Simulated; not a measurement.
# 2H-WSTe 5 layers, 2H (AA'): how its atoms lie

2H-WSTe 5 layers, 2H (AA'); a = 3.323 Å in the plane. This is the relaxed structure, by PBE with D3(BJ) dispersion.

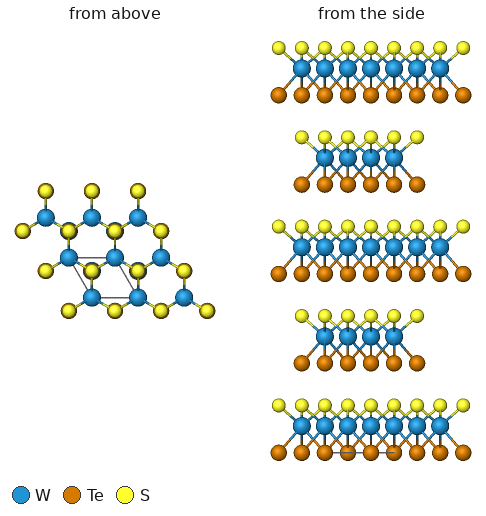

Five layers lie on one another. The gap between them, from the highest nuclei of one to the lowest of the next, measures 3.03 or 3.04 Å, and no bonds cross it. The closest atoms on its two sides are 3.59 Å apart. Each W has three Te and three S neighbours, 2.42–2.72 Å away, at the corners of a distorted trigonal prism. Seen from above, the lower neighbours of W hide right under the upper ones, as in any trigonal prism that stands upright.

Run time: 26 min on 4 threads of Arm Neoverse V1, shared host (cell relaxation, PBE-D3(BJ), TeWS, 15 atoms, k-mesh 12×12×1, cutoff 420 eV).
